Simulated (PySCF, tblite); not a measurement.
# C₂H₃F₃: metal-cation adducts

Wanted: metal-cation adducts for C₂H₃F₃ (`CC(F)(F)F`).

Programs: tblite 0.8.0 and PySCF 2.14.0, with routines of our own; each step states its level. All values are computed. Atoms count from 0.

## 1. The starting structure

8 atoms, charge 0, multiplicity 1; geometry from: start built from the parent or by distance geometry.

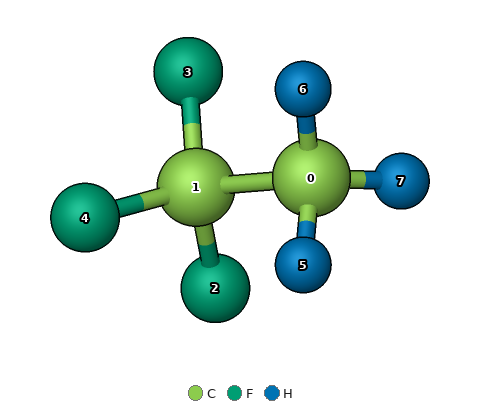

The starting geometry (carbon green, fluorine teal, hydrogen blue).

## 2. Geometry optimisation with GFN2-xTB

The job: settings as JSON, then the geometry in Å.

```
{"job": {"kind": "relax", "xc": "GFN2-xTB", "basis": "xTB"}, "charge": 0, "multiplicity": 1}
C      0.803900    -0.111000    -0.003600
C     -0.728600     0.151700    -0.034600
F     -1.279700    -0.659900    -0.981500
F     -0.878300     1.496100    -0.271000
F     -1.301600    -0.261900     1.198700
H      0.878200    -1.150500     0.373300
H      1.290600     0.627300     0.677300
H      1.233600    -0.073000    -1.007800
```

The run is started by

```console
> OMP_NUM_THREADS=1 python redox_run.py task.json out
```

The driver reads the jobs from task.json and runs them one after another.

What it wrote:

```text
step      E/eV     max force
  0    -544.43696    2.483
  1    -544.65041    1.623
  2    -544.79528    0.836
  3    -544.81442    0.463
  4    -544.83153    0.322
  5    -544.84055    0.265
  6    -544.84366    0.155
  7    -544.84510    0.122
  8    -544.84588    0.082
  9    -544.84637    0.061
 10    -544.84659    0.037
 11    -544.84677    0.039
 12    -544.84698    0.051
 13    -544.84717    0.046
 14    -544.84732    0.038
 15    -544.84747    0.043
 16    -544.84766    0.056
 17    -544.84786    0.053
 18    -544.84800    0.035
 19    -544.84810    0.037
 20    -544.84821    0.044
 21    -544.84845    0.080
 22    -544.84889    0.117
 23    -544.84953    0.124
 24    -544.85011    0.079
 25    -544.85055    0.067
 26    -544.85086    0.071
 27    -544.85118    0.084
 28    -544.85145    0.059
 29    -544.85159    0.028
 30    -544.85165    0.018
 31    -544.85167    0.013
 32    -544.85168    0.006
```

Along the way:

```
step  energy from step 0 (eV)  largest force (eV/Å)
   0                   0.0000                2.4834
   1                  -0.2134                1.6234
   2                  -0.3583                0.8357
   3                  -0.3775                0.4628
   4                  -0.3946                0.3223
   5                  -0.4036                0.2650
   6                  -0.4067                0.1555
   7                  -0.4081                0.1216
   8                  -0.4089                0.0825
   9                  -0.4094                0.0610
  10                  -0.4096                0.0369
  11                  -0.4098                0.0393
  12                  -0.4100                0.0515
  13                  -0.4102                0.0457
  14                  -0.4104                0.0381
  15                  -0.4105                0.0426
  16                  -0.4107                0.0560
  17                  -0.4109                0.0532
  18                  -0.4110                0.0348
  19                  -0.4111                0.0367
  20                  -0.4112                0.0437
  21                  -0.4115                0.0797
  22                  -0.4119                0.1168
  23                  -0.4126                0.1243
  24                  -0.4131                0.0791
  25                  -0.4136                0.0673
  26                  -0.4139                0.0714
  27                  -0.4142                0.0837
  28                  -0.4145                0.0586
  29                  -0.4146                0.0275
  30                  -0.4147                0.0180
  31                  -0.4147                0.0133
  32                  -0.4147                0.0064
```

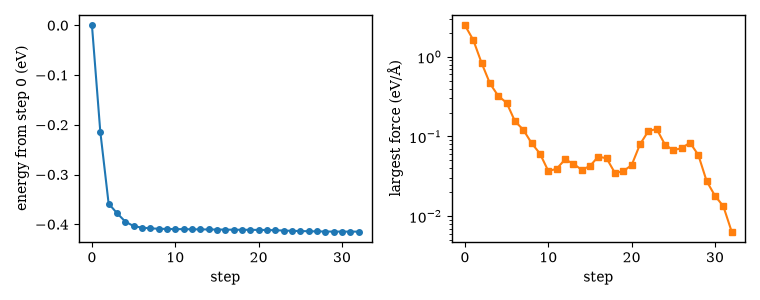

Energy and largest force along the relaxation.

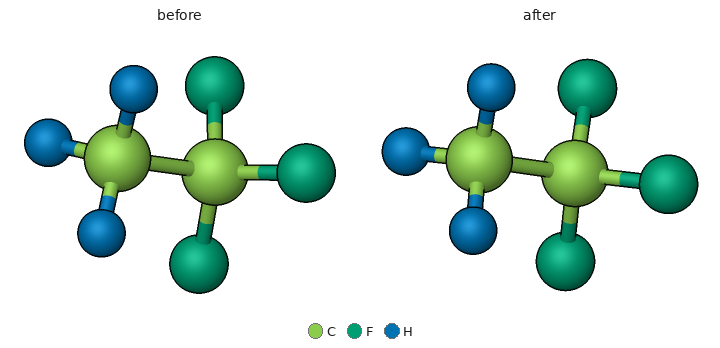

Before and after, at one scale.

Close pairs (by a distance rule), those that changed most:

```
 bond  before (Å)  after (Å)  change (Å)
C1–F4       1.421      1.342      -0.079
C0–C1       1.555      1.508      -0.048
C1–F3       1.373      1.342      -0.031
C0–H6       1.116      1.087      -0.029
C0–H5       1.108      1.087      -0.022
C1–F2       1.363      1.342      -0.021
C0–H7       1.093      1.087      -0.006
```

The next job starts from the end point, and lists it.

## 3. Infrared spectrum with GFN2-xTB

The job: settings as JSON, then the geometry in Å.

```
{"job": {"kind": "ir", "xc": "GFN2-xTB", "basis": "xTB"}, "charge": 0, "multiplicity": 1}
C      0.800705    -0.145064     0.015147
C     -0.681255     0.128560    -0.024544
F     -1.319410    -0.644624    -0.916687
F     -0.956675     1.399202    -0.356996
F     -1.272314    -0.091015     1.160355
H      0.962076    -1.184514     0.287492
H      1.261640     0.506260     0.752748
H      1.223347     0.050019    -0.966646
```

What it wrote:

```text
mode    cm-1     km/mol
  1     157.9      0.00
  2     333.6      1.21
  3     333.6      1.21
  4     477.6      8.63
  5     477.6      8.62
  6     547.4     48.92
  7     813.1      8.73
  8     931.6     74.62
  9     931.9     74.23
 10    1141.1    283.24
 11    1141.4    283.73
 12    1200.6    187.65
 13    1378.1     61.20
 14    1438.8      7.96
 15    1439.0      8.00
 16    3057.9      0.04
 17    3063.2      1.36
 18    3063.6      1.37
ZPE 131.159  H(298)-E 147.148  G(298)-E 59.956 kJ/mol  S 292.44 J/(mol K)
```

Which atoms move in the most intense modes:

| cm⁻¹ | km/mol | atoms |
| --- | --- | --- |
| 547 | 48.9 | C0 25 %, F3 19 %, F2 19 %, F4 19 % |
| 813 | 8.7 | C0 27 %, F4 21 %, F2 21 %, F3 21 % |
| 932 | 74.6 | H7 27 %, C1 18 %, F4 17 %, C0 13 % |
| 932 | 74.2 | H5 21 %, H6 21 %, C1 18 %, C0 13 % |
| 1141 | 283.2 | C1 54 %, H7 15 %, C0 10 % |
| 1141 | 283.7 | C1 54 %, H6 12 %, H5 12 %, C0 10 % |
| 1201 | 187.7 | C1 73 % |
| 1378 | 61.2 | H6 25 %, H7 25 %, H5 25 %, C0 24 % |

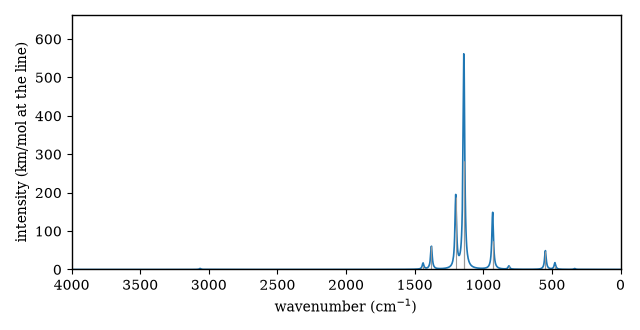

The infrared spectrum from these modes, unscaled. Lines are broadened to a width of 14 cm⁻¹ (Lorentzian).

## 4. Optimising the geometry at PBE0-D3(BJ)/def2-SVP

Settings changed since step 3:

```diff
@@ -1,2 +1,2 @@
-{"job": {"kind": "ir", "xc": "GFN2-xTB", "basis": "xTB"}, "charge": 0, "multiplicity": 1}
+{"job": {"xc": "PBE0", "basis": "def2-SVP", "d3": "d3bj", "grid": 1, "kind": "geom"}, "charge": 0, "multiplicity": 1}
 C      0.800705    -0.145064     0.015147
```

What it wrote:

```text
step   0  E = -376.90833891  max force = 0.015348
step   1  E = -376.90413011  max force = 0.020761
step   2  E = -376.90765306  max force = 0.011772
step   3  E = -376.90878178  max force = 0.004460
step   4  E = -376.90889632  max force = 0.001431
step   5  E = -376.90890480  max force = 0.000367
optimisation converged
```

Wall time 12 s (1 thread of Arm Neoverse V1, shared host).

The steps of the relaxation: (the energy doesn't fall at every step)

| step | energy from step 0 (eV) | largest force component (eV/Å) |
| --- | --- | --- |
| 0 | 0.0000 | 0.7892 |
| 1 | 0.1145 | 1.0676 |
| 2 | 0.0187 | 0.6053 |
| 3 | -0.0121 | 0.2293 |
| 4 | -0.0152 | 0.0736 |
| 5 | -0.0154 | 0.0189 |

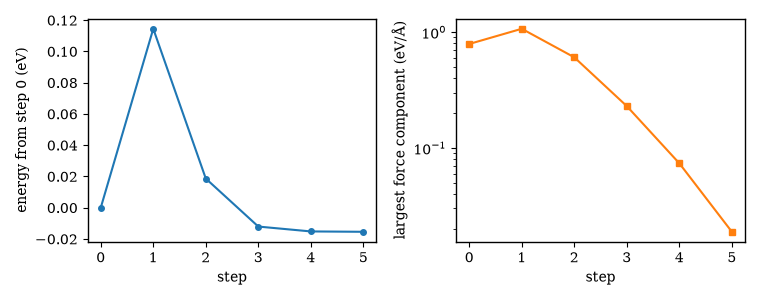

Energy and force, step by step.

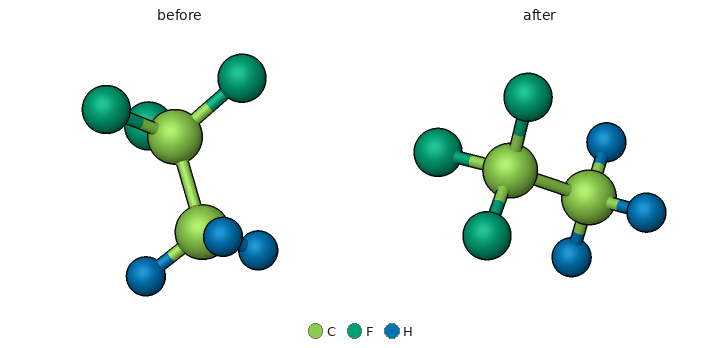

The geometry before (left) and after (right).

Close pairs (by a distance rule), those that changed most:

```csv
bond,before (Å),after (Å),change (Å)
C0–H7,1.087,1.097,+0.011
C0–H5,1.087,1.097,+0.011
C0–H6,1.087,1.097,+0.011
C0–C1,1.508,1.499,-0.008
C1–F4,1.342,1.338,-0.005
C1–F3,1.342,1.338,-0.004
C1–F2,1.342,1.339,-0.003
```

The next job starts from the end point, and lists it.

```csv
at the end point,value
point group (found at 0.08 Å tolerance),C3v
"rotational constants (GHz, main isotopes)","5.526, 5.223, 5.220"
dipole moment (D),2.17
```

## 5. Single point (C2H3F3): wB97X-D3(BJ)/def2-TZVP

Geometry: PBE0-D3(BJ)/def2-SVP.

The job: settings as JSON, then the geometry in Å.

```
{"job": {"kind": "sp", "xc": "wB97X", "basis": "def2-TZVP", "d3": "d3bj", "grid": 2}, "charge": 0, "multiplicity": 1}
C      0.357615     0.454410     0.546649
C     -0.310235    -0.395513    -0.492057
F      0.555847    -1.233840    -1.074335
F     -0.855227     0.348815    -1.460713
F     -1.288982    -1.138776     0.035937
H      0.801852    -0.188834     1.316640
H     -0.383524     1.118886     1.008359
H      1.145332     1.056431     0.076434
```

What it wrote:

```text
coarse grid: 7296 points
cycle   1  E = -377.6266465490  dE =  8.073e-01  |g| = 9.586e-01  |ddm| = 2.059e+00
cycle   2  E = -377.6247539363  dE =  1.893e-03  |g| = 1.070e+00  |ddm| = 8.412e-01
cycle   3  E = -377.7830343666  dE = -1.583e-01  |g| = 4.619e-02  |ddm| = 3.868e-01
cycle   4  E = -377.7834083981  dE = -3.740e-04  |g| = 1.902e-02  |ddm| = 3.799e-02
cycle   5  E = -377.7834813364  dE = -7.294e-05  |g| = 3.286e-03  |ddm| = 1.676e-02
cycle   6  E = -377.7834844902  dE = -3.154e-06  |g| = 6.461e-04  |ddm| = 3.674e-03
final grid: 73344 points
cycle   7  E = -377.7890191573  dE = -7.031e-05  |g| = 6.611e-03  |ddm| = 2.280e-02
cycle   8  E = -377.7890202201  dE = -1.063e-06  |g| = 5.822e-03  |ddm| = 5.103e-03
cycle   9  E = -377.7890242660  dE = -4.046e-06  |g| = 5.587e-04  |ddm| = 2.198e-03
cycle  10  E = -377.7890243129  dE = -4.685e-08  |g| = 1.629e-04  |ddm| = 3.489e-04
cycle  11  E = -377.7890243187  dE = -5.835e-09  |g| = 1.349e-05  |ddm| = 1.173e-04
converged SCF energy = -377.7890243187
```

It took 4.8 s on 1 thread of Arm Neoverse V1, shared host; peak memory 0.72 GiB.

## 6. Optimising the geometry with GFN2-xTB

This step treats C2H3AuF3+, `CC(F)(F)F.[Au+]`.

The job: settings as JSON, then the geometry in Å.

```
{"job": {"kind": "relax", "xc": "GFN2-xTB", "basis": "xTB"}, "charge": 1, "multiplicity": 1}
C      0.373900     0.448300     0.541400
C     -0.321000    -0.386900    -0.515100
F      0.573300    -1.241500    -1.071100
F     -0.857700     0.363400    -1.481300
F     -1.292200    -1.142600     0.047300
H      0.790900    -0.190600     1.307900
H     -0.383100     1.124700     0.997400
H      1.156800     1.065400     0.081500
Au     1.357800    -2.745200    -2.177500
```

What it wrote:

```text
step      E/eV     max force
  0    -635.61179    3.370
  1    -635.78724    1.632
  2    -635.86716    0.518
  3    -635.89095    0.451
  4    -635.91011    0.426
  5    -635.92719    0.361
  6    -635.93746    0.257
  7    -635.94247    0.153
  8    -635.94499    0.096
  9    -635.94614    0.096
 10    -635.94696    0.089
 11    -635.94795    0.091
 12    -635.94935    0.141
 13    -635.95107    0.159
 14    -635.95297    0.137
 15    -635.95530    0.163
 16    -635.95889    0.239
 17    -635.96476    0.303
 18    -635.97320    0.356
 19    -635.98176    0.351
 20    -635.98846    0.187
 21    -635.99150    0.156
 22    -635.99391    0.163
 23    -635.99696    0.178
 24    -635.99962    0.193
 25    -636.00173    0.188
 26    -636.00388    0.143
 27    -636.00576    0.106
 28    -636.00693    0.067
 29    -636.00739    0.051
 30    -636.00762    0.042
 31    -636.00784    0.037
 32    -636.00801    0.025
 33    -636.00808    0.019
 34    -636.00811    0.015
 35    -636.00814    0.016
 36    -636.00817    0.014
 37    -636.00818    0.007
```

Along the way: (not every step is listed)

```csv
step,energy from step 0 (eV),largest force (eV/Å)
0,0.0000,3.3701
1,-0.1754,1.6322
2,-0.2554,0.5182
3,-0.2792,0.4507
4,-0.2983,0.4260
5,-0.3154,0.3611
6,-0.3257,0.2568
7,-0.3307,0.1530
8,-0.3332,0.0961
10,-0.3352,0.0886
12,-0.3376,0.1408
14,-0.3412,0.1366
16,-0.3471,0.2390
18,-0.3614,0.3564
20,-0.3767,0.1872
22,-0.3821,0.1632
24,-0.3878,0.1935
26,-0.3921,0.1432
28,-0.3951,0.0667
30,-0.3958,0.0420
32,-0.3962,0.0246
33,-0.3963,0.0194
34,-0.3963,0.0153
35,-0.3963,0.0159
36,-0.3964,0.0145
37,-0.3964,0.0071
```

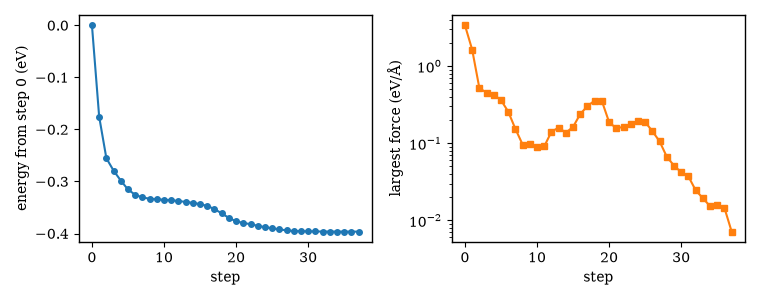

Energy and force, step by step.

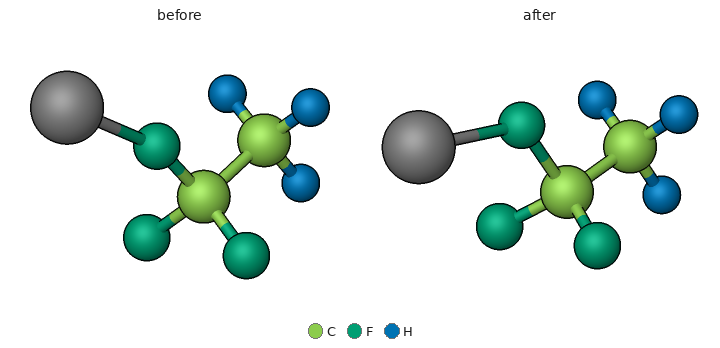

The geometry before (left) and after (right).

Distances of close pairs at the start and the end, largest changes first:

| bond | before (Å) | after (Å) | change (Å) |
| --- | --- | --- | --- |
| C1–F2 | 1.356 | 1.549 | +0.193 |
| F2–Au8 | 2.025 | 2.104 | +0.079 |
| C1–F4 | 1.353 | 1.307 | -0.046 |
| C0–C1 | 1.515 | 1.478 | -0.038 |
| C1–F3 | 1.336 | 1.304 | -0.032 |
| C0–H6 | 1.113 | 1.093 | -0.020 |
| C0–H7 | 1.098 | 1.088 | -0.010 |
| C0–H5 | 1.081 | 1.088 | +0.007 |

The next job starts from the end point, and lists it.

## 7. Infrared spectrum with GFN2-xTB

The job: settings as JSON, then the geometry in Å.

```
{"job": {"kind": "ir", "xc": "GFN2-xTB", "basis": "xTB"}, "charge": 1, "multiplicity": 1}
C      0.307425     0.535222     0.600490
C     -0.218308    -0.366253    -0.445916
F      0.937495    -1.235856    -1.000777
F     -0.654278     0.179427    -1.547417
F     -1.049322    -1.302309    -0.071266
H      0.714080    -0.041976     1.428625
H     -0.520894     1.145501     0.968626
H      1.069148     1.193467     0.187066
Au     0.813270    -2.812056    -2.389121
```

What it wrote:

```text
mode    cm-1     km/mol
  1      16.3      4.25
  2      42.3      0.99
  3     165.3      0.35
  4     181.4      1.63
  5     325.3     48.73
  6     328.3    229.44
  7     355.8     15.43
  8     433.0      9.80
  9     514.2     89.10
 10     539.9     94.65
 11     857.9     37.12
 12     968.7     18.38
 13    1002.4    132.01
 14    1221.7    353.60
 15    1268.5    175.90
 16    1366.0    131.54
 17    1389.7     22.75
 18    1397.6     39.01
 19    3000.3     29.55
 20    3048.8     11.40
 21    3053.1      9.15
ZPE 128.459  H(298)-E 151.445  G(298)-E 37.550 kJ/mol  S 382.01 J/(mol K)
```

Which atoms move in the most intense modes:

```csv
cm⁻¹,km/mol,atoms
325,48.7,"F2 26 %, F4 25 %, F3 17 %, C0 14 %"
328,229.4,"F2 64 %, C1 15 %"
514,89.1,"C1 35 %, F4 25 %, F3 25 %"
540,94.7,"C0 23 %, F4 19 %, C1 19 %, F3 19 %"
1002,132.0,"H6 42 %, C0 22 %, C1 13 %, H7 10 %"
1222,353.6,"C1 65 %, F4 10 %"
1268,175.9,C1 69 %
1366,131.5,"H6 34 %, H7 21 %, C0 21 %, H5 20 %"
```

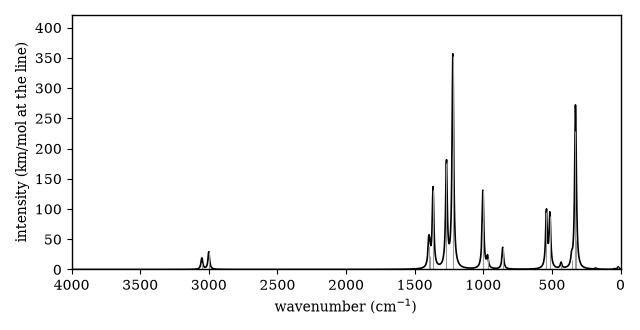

The infrared spectrum from these modes, unscaled. Lines are broadened to a width of 14 cm⁻¹ (Lorentzian).

## 8. Geometry optimisation at PBE0-D3(BJ)/def2-SVP

This step treats C₂H₃AuF₃+, `CC(F)(F)F.[Au+]`.

Settings changed since step 7:

```diff
@@ -1,2 +1,2 @@
-{"job": {"kind": "ir", "xc": "GFN2-xTB", "basis": "xTB"}, "charge": 1, "multiplicity": 1}
+{"job": {"xc": "PBE0", "basis": "def2-SVP", "d3": "d3bj", "grid": 1, "kind": "geom"}, "charge": 1, "multiplicity": 1}
 C      0.307425     0.535222     0.600490
```

What it wrote:

```text
step   0  E = -512.30293029  max force = 0.021857
step   1  E = -512.30141566  max force = 0.049602
step   2  E = -512.30658646  max force = 0.013404
step   3  E = -512.30751813  max force = 0.005559
step   4  E = -512.30770283  max force = 0.001185
step   5  E = -512.30772329  max force = 0.000864
step   6  E = -512.30773187  max force = 0.000812
step   7  E = -512.30773726  max force = 0.001032
step   8  E = -512.30775367  max force = 0.002476
step   9  E = -512.30778096  max force = 0.003585
step  10  E = -512.30783898  max force = 0.002679
step  11  E = -512.30790642  max force = 0.000439
step  12  E = -512.30790735  max force = 0.000449
optimisation converged
```

It took 79 s on 1 thread of Arm Neoverse V1, shared host; peak memory 0.5 GiB.

Step by step: (the energy doesn't fall at every step)

| step | energy from step 0 (eV) | largest force component (eV/Å) |
| --- | --- | --- |
| 0 | 0.0000 | 1.1239 |
| 1 | 0.0412 | 2.5506 |
| 2 | -0.0995 | 0.6893 |
| 3 | -0.1248 | 0.2859 |
| 4 | -0.1299 | 0.0609 |
| 5 | -0.1304 | 0.0444 |
| 6 | -0.1307 | 0.0418 |
| 7 | -0.1308 | 0.0531 |
| 8 | -0.1313 | 0.1273 |
| 9 | -0.1320 | 0.1843 |
| 10 | -0.1336 | 0.1378 |
| 11 | -0.1354 | 0.0226 |
| 12 | -0.1354 | 0.0231 |

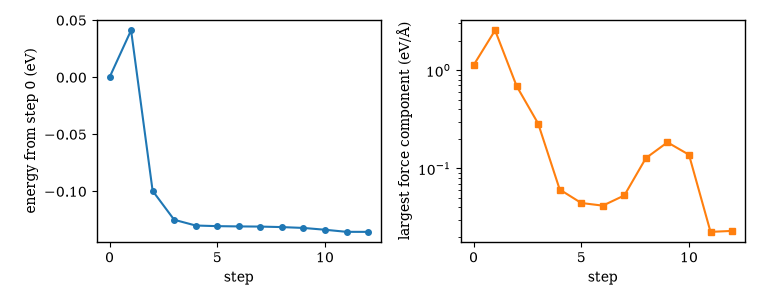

Energy and force, step by step.

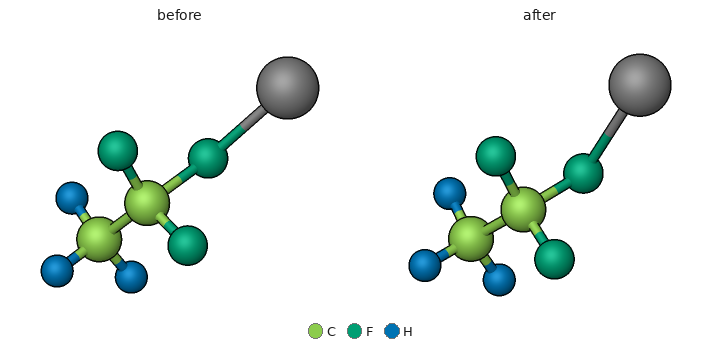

The geometry before (left) and after (right).

Close pairs (by a distance rule), those that changed most:

| bond | before (Å) | after (Å) | change (Å) |
| --- | --- | --- | --- |
| F2–Au8 | 2.104 | 2.280 | +0.176 |
| C1–F2 | 1.549 | 1.422 | -0.127 |
| C1–F4 | 1.307 | 1.334 | +0.027 |
| C0–H7 | 1.088 | 1.097 | +0.009 |
| C0–H5 | 1.088 | 1.097 | +0.009 |
| C1–F3 | 1.304 | 1.311 | +0.007 |
| C0–C1 | 1.478 | 1.484 | +0.006 |
| C0–H6 | 1.093 | 1.099 | +0.006 |

The next job starts from the end point, and lists it.

| at the end point | value |
| --- | --- |
| point group (found at 0.08 Å tolerance) | C1 |
| rotational constants (GHz, main isotopes) | 5.441, 0.788, 0.785 |

## 9. Single point (C₂H₃AuF₃+): wB97X-D3(BJ)/def2-TZVP

Geometry: PBE0-D3(BJ)/def2-SVP.

The job: settings as JSON, then the geometry in Å.

```
{"job": {"kind": "sp", "xc": "wB97X", "basis": "def2-TZVP", "d3": "d3bj", "grid": 2}, "charge": 1, "multiplicity": 1}
C      0.389561     0.472683     0.620704
C     -0.120371    -0.319666    -0.525653
F      0.945163    -1.044180    -1.128105
F     -0.643011     0.379217    -1.503822
F     -0.980235    -1.284740    -0.196190
H      0.844294    -0.193224     1.364250
H     -0.456592     1.006455     1.074648
H      1.128237     1.200857     0.262807
Au     0.291267    -2.925000    -2.239139
```

What it wrote:

```text
coarse grid: 42616 points
cycle   1  E = -511.2572202844  dE = -1.172e+01  |g| = 2.544e+00  |ddm| = 8.323e+00
cycle   2  E = -472.2928189994  dE =  3.896e+01  |g| = 7.929e+00  |ddm| = 1.618e+01
cycle   3  E = -512.5323526057  dE = -4.024e+01  |g| = 1.203e+00  |ddm| = 1.575e+01
cycle   4  E = -513.1444774434  dE = -6.121e-01  |g| = 7.691e-01  |ddm| = 2.644e+00
cycle   5  E = -513.2257289136  dE = -8.125e-02  |g| = 1.868e-01  |ddm| = 3.992e-01
cycle   6  E = -513.2365542203  dE = -1.083e-02  |g| = 8.112e-02  |ddm| = 2.377e-01
cycle   7  E = -513.2387022456  dE = -2.148e-03  |g| = 3.992e-02  |ddm| = 1.410e-01
cycle   8  E = -513.2389755404  dE = -2.733e-04  |g| = 7.510e-03  |ddm| = 3.656e-02
cycle   9  E = -513.2389912988  dE = -1.576e-05  |g| = 2.594e-03  |ddm| = 8.270e-03
cycle  10  E = -513.2389961367  dE = -4.838e-06  |g| = 1.445e-03  |ddm| = 5.572e-03
final grid: 88936 points
cycle  11  E = -513.2389353445  dE = -2.002e-06  |g| = 1.050e-03  |ddm| = 3.753e-03
cycle  12  E = -513.2389359781  dE = -6.336e-07  |g| = 9.711e-04  |ddm| = 2.231e-03
cycle  13  E = -513.2389362207  dE = -2.426e-07  |g| = 3.079e-04  |ddm| = 7.915e-04
cycle  14  E = -513.2389364288  dE = -2.081e-07  |g| = 2.022e-04  |ddm| = 1.629e-03
cycle  15  E = -513.2389364758  dE = -4.698e-08  |g| = 3.072e-05  |ddm| = 1.029e-03
cycle  16  E = -513.2389364764  dE = -6.030e-10  |g| = 1.880e-05  |ddm| = 9.500e-05
converged SCF energy = -513.2389364764
```

Wall time 14 s (1 thread of Arm Neoverse V1, shared host); peak memory 0.93 GiB.

[end of part 1 of 3]
